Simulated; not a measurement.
AlHCl₂: several calculations on one system

### Relaxation

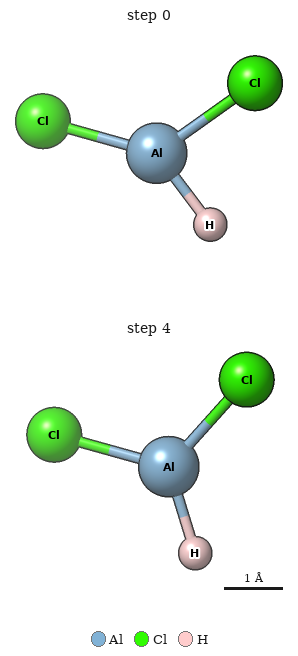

The structure of AlHCl$_{2}$ before (top) and after (bottom) a relaxation, at one scale.

A ball-and-stick model, seen at a tilt.

The run was meant to prepare an end point of a later path (reaction) calculation, from a guessed geometry; whether the relaxed structure still is that end point isn't judged here.

Method: RKS PBE0-D4/def2-SVP. Settings: no spin polarisation; force threshold 0.03 eV/Å; at most 50 steps.

**Summarise the run.**

The atom that moves furthest after the best rigid fit is the H atom (0.39 Å). By element the largest moves are H 0.39 Å, Cl 0.32 Å, Al 0.22 Å. Near-neighbour distances that change, for instance: Al–Cl 2.168 → 2.093 Å, Al–H 1.546 → 1.569 Å, Al–Cl 2.078 → 2.092 Å. Bond angles that change, for instance: Cl–Al–H 88.2° → 121.1°, H–Al–Cl 141.7° → 121.0°, Cl–Al–Cl 130.1° → 117.9°. The energy falls by 56.1 kJ/mol in 4 geometry steps. Largest force component: 1.6 eV/Å at the start, 0.027 eV/Å at the end. The run took 8.1 s on 1 thread of Arm Neoverse V2, with other jobs on the host, peak memory 0.11 GiB.

### Relaxation

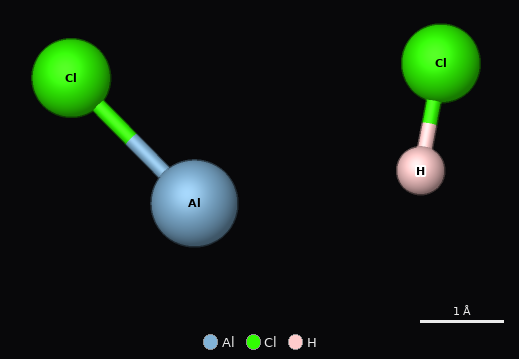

AlHCl$_{2}$, before the relaxation. The picture is a ball-and-stick view, seen at a tilt.

The run was meant to prepare an end point of a later path (reaction) calculation, from a guessed geometry; whether the relaxed structure still is that end point isn't judged here.

These are results of RKS PBE0-D4/def2-SVP, not measurements.

Input file:
```yaml
crystal:
  periodic: [false, false, false]
  atoms:
    - { symbol: Al, position_ang: [-0.104805, 3.0e-06, -1.120997] }
    - { symbol: Cl, position_ang: [1.592121, 2.0e-06, 1.85896] }
    - { symbol: H, position_ang: [2.049691, -3.0e-06, 0.607458] }
    - { symbol: Cl, position_ang: [-2.170207, -2.0e-06, -0.556221] }
basis:
  gaussian: { orbitals: def2-SVP }
hamiltonian:
  xc: pbe0
  dispersion: d4
relax:
  f_tol: 0.03
  max_steps: 50
output:
  orbitals: {}
```

Launched with:
```bash
dft run input.yaml --threads 1 --pin off --max-ram 2048MiB --backend cpu --events-out ev --progress --plain --runs-dir out
```

### What does the optimiser find from here?

The energy falls by 0.080 eV in 8 accepted moves (10 points after the start). The largest force component goes from 1.1 to 0.0031 eV/Å. The line search rejected the trial steps at points 2, 7 of the run, counted from 0. The atom that moves furthest after the best rigid fit is H3 (0.52 Å). By element the largest moves are H 0.52 Å, Cl 0.49 Å, Al 0.25 Å. Some distances before and after: Al1–Cl2 3.429 → 3.207 Å, Cl2–H3 1.333 → 1.288 Å, Al1–Cl4 2.141 → 2.155 Å. Cost: 15 s on 1 thread of Arm Neoverse V2 (shared host), peak memory 0.11 GiB.

The structure at the end:

```xyz
4

Al   -0.2121    0.0000   -1.3491
Cl    1.2585    0.0000    1.5009
H     2.4303    0.0000    0.9668
Cl   -2.1099    0.0000   -0.3293
```

The end point in the same view:

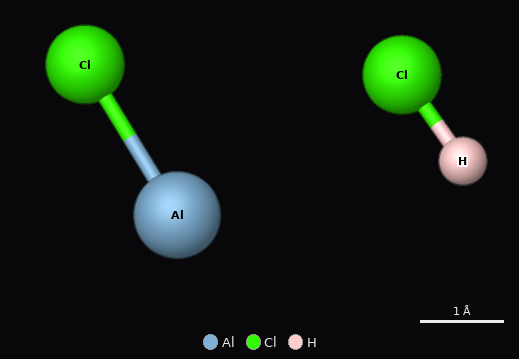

Limits of the set-up: the start holds two separate molecules, 2.8 Å apart at their closest, whose relative position is a soft coordinate.

### Path

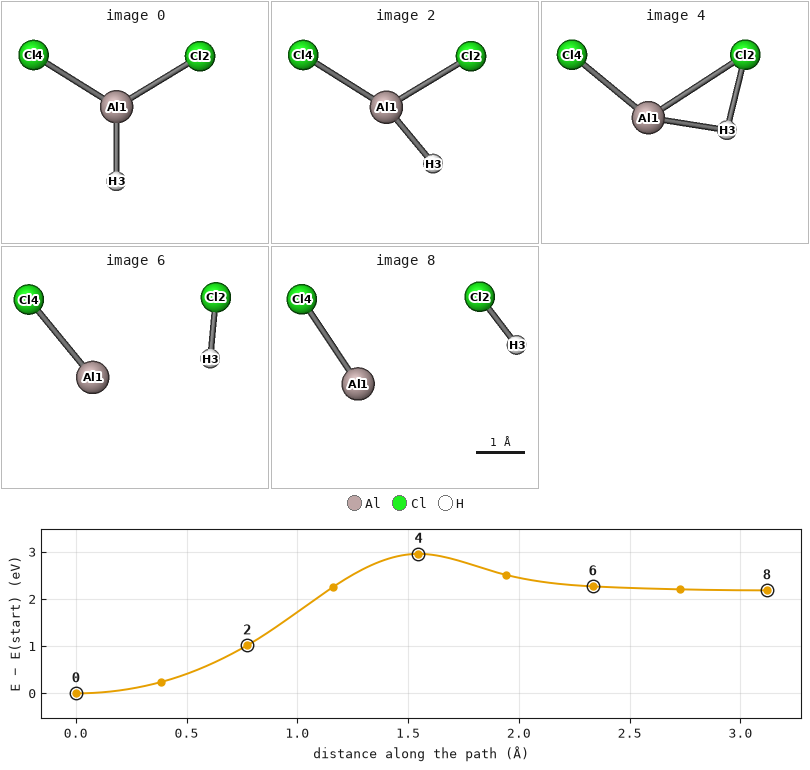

A search for the minimum-energy path of AlHCl2 by the nudged elastic band. Images are numbered from 0 (start) to 8 (end). A ball-and-stick model, seen at a tilt.

Method: RKS PBE0-D4/def2-SVP.

The input:
```yaml
crystal:
  periodic: [false, false, false]
  atoms:
    - { symbol: Al, position_ang: [0.457123, 0.0, 0.105952] }
    - { symbol: Cl, position_ang: [0.727859, 0.0, 2.181354] }
    - { symbol: H, position_ang: [1.683988, 0.0, -0.871473] }
    - { symbol: Cl, position_ang: [-1.50217, 0.0, -0.626633] }
basis:
  gaussian: { orbitals: def2-SVP }
hamiltonian:
  xc: pbe0
  dispersion: d4
neb:
  order_check: false
  images: 7
  f_tol: 0.03
  max_iterations: 60
  final_atoms:
    - { symbol: Al, position_ang: [-0.31491206, -1.0e-06, -1.30833596] }
    - { symbol: Cl, position_ang: [1.34412636, 3.0e-07, 1.43618761] }
    - { symbol: H, position_ang: [2.47739727, 4.1e-07, 0.8244185] }
    - { symbol: Cl, position_ang: [-2.13981157, 3.0e-07, -0.16307015] }
  initial_path:
    images:
      - { positions_ang: [[0.457123, 0.0, 0.105952], [0.727859, 0.0, 2.181354], [1.683988, 0.0, -0.871473], [-1.50217, 0.0, -0.626633]] }
      - { positions_ang: [[0.34261738, 0.0, 0.07985551], [0.93236795, 0.0, 2.10494197], [1.70273784, 0.0, -0.64947698], [-1.61092317, 0.0, -0.7461205]] }
      - { positions_ang: [[0.22811176, 0.0, 0.05375903], [1.13687691, 0.0, 2.02852994], [1.72148768, 0.0, -0.42748097], [-1.71967635, 0.0, -0.865608]] }
      - { positions_ang: [[0.11360614, 0.0, 0.02766254], [1.34138586, 0.0, 1.95211791], [1.74023752, 0.0, -0.20548495], [-1.82842952, 0.0, -0.9850955]] }
      - { positions_ang: [[-0.00089948, 0.0, 0.00156606], [1.54589482, 0.0, 1.87570588], [1.75898736, 0.0, 0.01651106], [-1.9371827, 0.0, -1.104583]] }
      - { positions_ang: [[-0.07940263, -2.5e-07, -0.32590945], [1.4954527, 7.0e-08, 1.76582631], [1.93858984, 1.0e-07, 0.21848792], [-1.98783992, 7.0e-08, -0.86920479]] }
      - { positions_ang: [[-0.15790577, -5.0e-07, -0.65338495], [1.44501059, 1.5e-07, 1.65594674], [2.11819232, 2.0e-07, 0.42046478], [-2.03849713, 1.5e-07, -0.63382657]] }
      - { positions_ang: [[-0.23640892, -7.5e-07, -0.98086046], [1.39456847, 2.2e-07, 1.54606718], [2.29779479, 3.1e-07, 0.62244164], [-2.08915435, 2.2e-07, -0.39844836]] }
      - { positions_ang: [[-0.31491206, -1.0e-06, -1.30833596], [1.34412636, 3.0e-07, 1.43618761], [2.47739727, 4.1e-07, 0.8244185], [-2.13981157, 3.0e-07, -0.16307015]] }
```

Run as
```bash
dft run input.yaml --threads 1 --pin off --max-ram 2048MiB --backend cpu --events-out ev --progress --plain --runs-dir out
```

Read off the barrier and say what moves.

Answer. Breaking: Al1–Cl2 (2.09 → 2.48 at the top → 3.21 Å), Al1–H3 (1.57 → 1.71 at the top → 3.51 Å). Forming: Cl2–H3 (3.20 → 1.64 at the top → 1.29 Å). The highest point, image 4, lies 2.96 eV above the start and 0.77 eV above the end; the end is at +2.18 eV relative to the start. The band converged in 11 iterations. The largest component of the band force went from 6.6 to 0.009 eV/Å. The climbing image converged on the top of the path. Its vibrational analysis gives one imaginary mode (1032i cm⁻¹), as a transition state must have.
